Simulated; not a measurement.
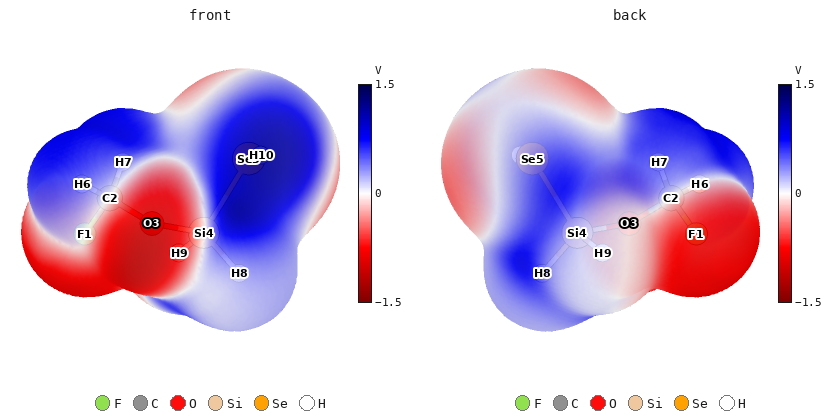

Figure 1: CH5FOSeSi (SMILES FCO[SiH2][SeH]). The electrostatic potential painted on the density surface at 0.001 e/bohr³, seen from the front and from behind; the colour scale runs from red (negative) to blue (positive).

Not at a stationary point (largest force 1.7 eV/Å).

Computed with SCF r2SCAN0, Gaussian basis.

```yaml
atoms:
  - { symbol: F, position_ang: [-1.9584, 0.2619, 1.1317] }
  - { symbol: C, position_ang: [-0.6884, 0.7177, 1.1423] }
  - { symbol: O, position_ang: [0.1481, -0.3726, 0.9464] }
  - { symbol: Si, position_ang: [0.1789, -0.8874, -0.6937] }
  - { symbol: Se, position_ang: [1.3638, 0.4794, -2.0149] }
  - { symbol: H, position_ang: [-0.4829, 1.1749, 2.1405] }
  - { symbol: H, position_ang: [-0.4880, 1.5318, 0.4002] }
  - { symbol: H, position_ang: [0.6837, -2.2450, -0.7924] }
  - { symbol: H, position_ang: [-1.2814, -0.8909, -1.1307] }
  - { symbol: H, position_ang: [2.6077, 0.1792, -1.1264] }
```

Question: Where is the surface potential most negative and most positive?

Answer: The most negative region (about −1.1 V) lies over O3, the most positive (about +1.1 V) over Si4 and H10. O3 is a likely acceptor of a hydrogen bond.

Time and hardware: the run behind this (10 atoms in its input) took 11 s (wall time) on one thread of Arm Neoverse V2. The host was shared, so the time is rough. The program was a development build.
